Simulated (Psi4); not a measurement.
## Run report: BSiH2Cl, energy and gradient calculation

System: BSiH2Cl, multiplicity 3, SMILES B[Si]Cl.
Method: HF/def2-SVP, UHF (Psi4 1.11).

The geometry comes from this level: GFN2-xTB.

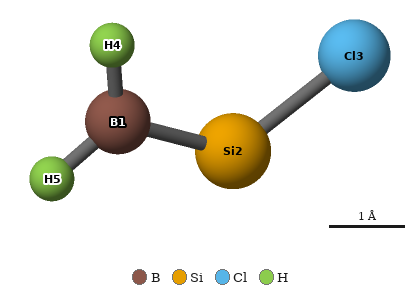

*The structure (ball-and-stick view, seen at a tilt; atoms are numbered from 1 in the order of the input).*

Bond lengths as drawn: B–H 1.17 Å, B–Si 1.89 Å and Cl–Si 2.07 Å.

**Input file (bclh2si.inp)**
```
memory 1600 MB

molecule mol {
  0 3
  B
  Si 1 r2
  Cl 2 r3 1 a3
  H 1 r4 2 a4 3 d4
  H 1 r5 4 a5 2 d5

  r2 = 1.885549
  r3 = 2.072561
  a3 = 123.77798
  r4 = 1.173644
  a4 = 119.91921
  d4 = -0.09564
  r5 = 1.170501
  a5 = 119.76956
  d5 = -179.96515
  symmetry c1
}

set basis def2-SVP
set reference uhf
set puream true
set e_convergence 1e-09
set d_convergence 1e-08
set scf_type pk
set maxiter 200

energy_value, wavefunction = gradient('scf', return_wfn=True)
oeprop(wavefunction, 'MULLIKEN_CHARGES', 'DIPOLE', 'LOWDIN_CHARGES', title='SCF')
```

Hardware: 1 thread of Intel Xeon (Granite Rapids), 12 GiB of memory available, shared host.

Run as:
```bash
psi4 bclh2si.inp bclh2si.out -n 1
```

**The program's output**
```
Psi4 1.11 release

gradient() will perform analytic gradient computation.

   => Loading Basis Set <=

    Name: DEF2-SVP
    Role: ORBITAL
    Keyword: BASIS

         ---------------------------------------------------------
                                   SCF
                              UHF Reference
                        1 Threads,   1525 MiB Core
         ---------------------------------------------------------

  ==> Geometry <==

    Molecular point group: c1
    Full point group: C1

    Geometry (in Angstrom), charge = 0, multiplicity = 3:

       Center              X                  Y                   Z               Mass
    ------------   -----------------  -----------------  -----------------  -----------------
         B            0.000008049009     0.793041598503    -2.077068659018    11.009305360000
         SI           0.000008049009     0.793041598503    -0.191519659018    27.976926534650
         CL           0.000008049009    -0.929667382928     0.960774949152    34.968852682000
         H            0.001706045267    -0.224188941858    -2.662456891990     1.007825032230
         H           -0.002296688597     1.803528653268    -2.667816652106     1.007825032230

  Running in c1 symmetry.

  Rotational constants: A =      1.06447  B =      0.12273  C =      0.11004 [cm^-1]
  Rotational constants: A =  31911.92074  B =   3679.41120  C =   3299.03614 [MHz]
  Nuclear repulsion =  108.028335849815790

  Charge       = 0
  Multiplicity = 3
  Electrons    = 38
  Nalpha       = 20
  Nbeta        = 18

  ==> Algorithm <==

  SCF Algorithm Type is PK.
  DIIS enabled.
  MOM disabled.
  Fractional occupation disabled.
  Guess Type is SAD.
  Energy threshold   = 1.00e-09
  Density threshold  = 1.00e-08
  Integral threshold = 1.00e-12

  ==> Primary Basis <==

  Basis Set: DEF2-SVP
    Blend: DEF2-SVP
    Number of shells: 28
    Number of basis functions: 60
    Number of Cartesian functions: 63
    Spherical Harmonics?: true
    Max angular momentum: 2

  ==> Integral Setup <==

  Using in-core PK algorithm.
   Calculation information:
      Number of atoms:                   5
      Number of AO shells:              28
      Number of primitives:             58
      Number of atomic orbitals:        63
      Number of basis functions:        60

      Integral cutoff                 1.00e-12
      Number of threads:                 1

  Performing in-core PK
  Using 3350730 doubles for integral storage.
  We computed 74511 shell quartets total.
  Whereas there are 82621 unique shell quartets.

  ==> DiskJK: Disk-Based J/K Matrices <==

    J tasked:                  Yes
    K tasked:                  Yes
    wK tasked:                  No
    Memory [MiB]:             1144
    Schwarz Cutoff:          1E-12

  Minimum eigenvalue in the overlap matrix is 6.3753527017E-03.
  Reciprocal condition number of the overlap matrix is 1.4476842160E-03.
    Using symmetric orthogonalization.

  ==> Pre-Iterations <==

  SCF Guess: Superposition of Atomic Densities via on-the-fly atomic UHF (no occupation information).

   -------------------------
    Irrep   Nso     Nmo
   -------------------------
     A         60      60
   -------------------------
    Total      60      60
   -------------------------

  ==> Iterations <==

                        Total Energy        Delta E     RMS |[F,P]|

   @UHF iter SAD:  -773.25875538370440   -7.73259e+02   0.00000e+00
   @UHF iter   1:  -773.91677867027011   -6.58023e-01   3.86888e-03 DIIS/ADIIS
   @UHF iter   2:  -773.96871975216413   -5.19411e-02   1.60882e-03 DIIS/ADIIS
   @UHF iter   3:  -773.97736834889713   -8.64860e-03   5.08213e-04 DIIS/ADIIS
   @UHF iter   4:  -773.98021104075372   -2.84269e-03   2.41422e-04 DIIS/ADIIS
   @UHF iter   5:  -773.98113227945623   -9.21239e-04   1.68244e-04 DIIS/ADIIS
   @UHF iter   6:  -773.98175602718732   -6.23748e-04   9.44689e-05 DIIS
   @UHF iter   7:  -773.98198001090054   -2.23984e-04   3.85075e-05 DIIS
   @UHF iter   8:  -773.98200772993550   -2.77190e-05   1.58116e-05 DIIS
   @UHF iter   9:  -773.98201107066200   -3.34073e-06   5.34118e-06 DIIS
   @UHF iter  10:  -773.98201141945390   -3.48792e-07   1.68811e-06 DIIS
   @UHF iter  11:  -773.98201144727625   -2.78224e-08   5.46876e-07 DIIS
   @UHF iter  12:  -773.98201145009341   -2.81716e-09   1.90600e-07 DIIS
   @UHF iter  13:  -773.98201145040605   -3.12639e-10   6.47479e-08 DIIS
   @UHF iter  14:  -773.98201145044368   -3.76303e-11   2.16464e-08 DIIS
   @UHF iter  15:  -773.98201145044720   -3.52429e-12   8.18917e-09 DIIS
  Energy and wave function converged.

  ==> Post-Iterations <==

   @Spin Contamination Metric:   6.886168386E-03
   @S^2 Expected:                2.000000000E+00
   @S^2 Observed:                2.006886168E+00
   @S   Expected:                1.000000000E+00
   @S   Observed:                1.000000000E+00

    Orbital Energies [Eh]
    ---------------------

    Alpha Occupied:

       1A   -104.796264     2A    -68.805826     3A    -10.560095
       4A     -8.035448     5A     -8.032658     6A     -8.031918
       7A     -7.622821     8A     -6.181144     9A     -4.293117
      10A     -4.292463    11A     -4.284459    12A     -1.104774
      13A     -0.774550    14A     -0.639733    15A     -0.529457
      16A     -0.510591    17A     -0.497569    18A     -0.482651
      19A     -0.366963    20A     -0.319031

    Alpha Virtual:

      21A      0.062571    22A      0.130013    23A      0.221995
      24A      0.261614    25A      0.266056    26A      0.318930
      27A      0.359003    28A      0.388920    29A      0.419827
      30A      0.468514    31A      0.524637    32A      0.551125
      33A      0.584130    34A      0.620862    35A      0.657173
      36A      0.676125    37A      0.718926    38A      0.841041
      39A      0.892379    40A      0.923138    41A      0.946334
      42A      1.030346    43A      1.041939    44A      1.067468
      45A      1.128336    46A      1.147923    47A      1.204030
      48A      1.230862    49A      1.258714    50A      1.401782
      51A      1.556459    52A      1.621208    53A      1.638805
      54A      1.677236    55A      2.013895    56A      2.100722
      57A      2.136959    58A      2.399964    59A      2.863146
      60A      2.945882

    Beta Occupied:

       1A   -104.794442     2A    -68.796276     3A    -10.558139
       4A     -8.032590     5A     -8.029295     6A     -8.029061
       7A     -7.616400     8A     -6.167368     9A     -4.279297
      10A     -4.270418    11A     -4.269713    12A     -1.089390
      13A     -0.710749    14A     -0.594151    15A     -0.514752
      16A     -0.476390    17A     -0.474057    18A     -0.457623

    Beta Virtual:

      19A      0.015923    20A      0.024983    21A      0.149561
      22A      0.165583    23A      0.267564    24A      0.286239
      25A      0.297573    26A      0.345365    27A      0.371857
      28A      0.414139    29A      0.441841    30A      0.513826
      31A      0.565179    32A      0.602630    33A      0.649658
      34A      0.687323    35A      0.707899    36A      0.715143
      37A      0.766803    38A      0.857499    39A      0.897667
      40A      0.940915    41A      0.970953    42A      1.040737
      43A      1.051119    44A      1.080431    45A      1.148207
      46A      1.164418    47A      1.221733    48A      1.244295
      49A      1.269035    50A      1.431026    51A      1.567528
      52A      1.632567    53A      1.643502    54A      1.693323
      55A      2.018232    56A      2.108327    57A      2.144646
      58A      2.403587    59A      2.866553    60A      2.948807

    Final Occupation by Irrep:
              A
    DOCC [    18 ]
    SOCC [     2 ]
    NA   [    20 ]
    NB   [    18 ]

  @UHF Final Energy:  -773.98201145044720

   => Energetics <=

    Nuclear Repulsion Energy =            108.0283358498157895
    One-Electron Energy =               -1284.6990516210803435
    Two-Electron Energy =                 402.6887043208172940
    Total Energy =                       -773.9820114504470894

  UHF NO Occupations:
  HONO-2 :   18  A 1.9978195
  HONO-1 :   19  A 1.0000000
  HONO-0 :   20  A 1.0000000
  LUNO+0 :   21  A 0.0021805
  LUNO+1 :   22  A 0.0005041
  LUNO+2 :   23  A 0.0003267
  LUNO+3 :   24  A 0.0002459

Computation Completed

Properties will be evaluated at   0.000000,   0.000000,   0.000000 [a0]

Properties computed using the SCF density matrix

 Multipole Moments:

 ------------------------------------------------------------------------------------
     Multipole            Electronic (a.u.)      Nuclear  (a.u.)        Total (a.u.)
 ------------------------------------------------------------------------------------

 L = 1.  Multiply by 2.5417464519 to convert [e a0] to [Debye]
 Dipole X            :          0.0009460           -0.0005686            0.0003774
 Dipole Y            :         -1.1348791            1.5926320            0.4577529
 Dipole Z            :          3.7935474           -3.8998617           -0.1063143
 Magnitude           :                                                    0.4699368

 ------------------------------------------------------------------------------------

	total time  =          0 seconds =       0.00 minutes

         ------------------------------------------------------------
                                   SCF GRAD
         ------------------------------------------------------------

  ==> Geometry <==

    Molecular point group: c1
    Full point group: C1

    Geometry (in Angstrom), charge = 0, multiplicity = 3:

       Center              X                  Y                   Z               Mass
    ------------   -----------------  -----------------  -----------------  -----------------
         B            0.000008049009     0.793041598503    -2.077068659018    11.009305360000
         SI           0.000008049009     0.793041598503    -0.191519659018    27.976926534650
         CL           0.000008049009    -0.929667382928     0.960774949152    34.968852682000
         H            0.001706045267    -0.224188941858    -2.662456891990     1.007825032230
         H           -0.002296688597     1.803528653268    -2.667816652106     1.007825032230

  Nuclear repulsion =  108.028335849815790

  ==> Basis Set <==

  Basis Set: DEF2-SVP
    Blend: DEF2-SVP
    Number of shells: 28
    Number of basis functions: 60
    Number of Cartesian functions: 63
    Spherical Harmonics?: true
    Max angular momentum: 2

  ==> DirectJKGrad: Integral-Direct SCF Gradients <==

    Gradient:                    1
    J tasked:                  Yes
    K tasked:                  Yes
    wK tasked:                  No
    Integrals threads:           1
    Schwarz Cutoff:          1E-12

  -Total Gradient:
     Atom            X                  Y                   Z
    ------   -----------------  -----------------  -----------------
       1        0.000014483113     0.004395066082     0.013591400220
       2        0.000028233856    -0.003628389553    -0.024941883862
       3       -0.000021919202     0.001142720008     0.000627269432
       4       -0.000016292453     0.011337340518     0.005886636986
       5       -0.000004505313    -0.013246737054     0.004836577217

	total time  =          1 seconds =       0.02 minutes

Properties will be evaluated at   0.000000,   0.000000,   0.000000 [a0]

Properties computed using the SCF density matrix

 Multipole Moments:

 ------------------------------------------------------------------------------------
     Multipole            Electronic (a.u.)      Nuclear  (a.u.)        Total (a.u.)
 ------------------------------------------------------------------------------------

 L = 1.  Multiply by 2.5417464519 to convert [e a0] to [Debye]
 Dipole X            :          0.0009460           -0.0005686            0.0003774
 Dipole Y            :         -1.1348791            1.5926320            0.4577529
 Dipole Z            :          3.7935474           -3.8998617           -0.1063143
 Magnitude           :                                                    0.4699368

 ------------------------------------------------------------------------------------
  Mulliken Charges: (a.u.)
   Center  Symbol    Alpha    Beta     Spin     Total
       1     B     2.68339  2.30266  0.38073  0.01395
       2    SI     7.60126  6.01504  1.58622  0.38370
       3    CL     8.70539  8.62252  0.08287 -0.32791
       4     H     0.51253  0.51779 -0.00526 -0.03032
       5     H     0.49743  0.54199 -0.04456 -0.03941

   Total alpha = 20.00000, Total beta = 18.00000, Total charge =  0.00000

  Lowdin Charges: (a.u.)
   Center  Symbol    Alpha    Beta     Spin     Total
       1     B     2.78681  2.40793  0.37888 -0.19473
       2    SI     7.58219  6.06559  1.51660  0.35222
       3    CL     8.60138  8.49567  0.10571 -0.09705
       4     H     0.51987  0.50853  0.01134 -0.02840
       5     H     0.50975  0.52229 -0.01254 -0.03204

  Total alpha = 20.00000, Total beta = 18.00000, Total charge = -0.00000

    Psi4 run time: 0:00:01.05
```

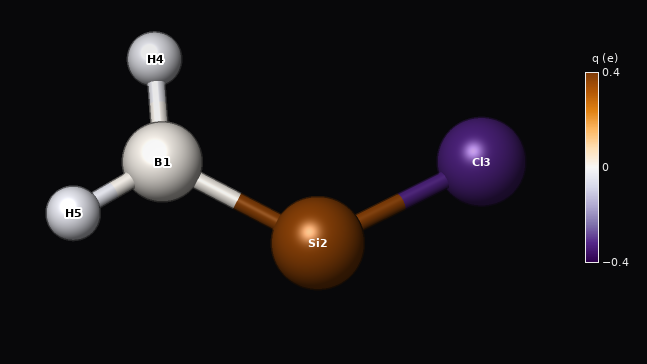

*Mulliken charges, as the colour of each atom (ball-and-stick view, seen at a tilt; atoms are numbered from 1 in the order of the input).*

By element: B +0.01, Si +0.38, Cl −0.33 and H −0.04 to −0.03 e.

**Summary**

| quantity | value |
| --- | --- |
| outcome | converged |
| total energy | −773.982011 hartree |
| basis functions | 60 |
| largest force | 1.296 eV/Å |
| ⟨S²⟩ | 2.007 |
| dipole moment | 1.19 D |
| wall time | 1.8 s |
| peak memory | 0.21 GiB |
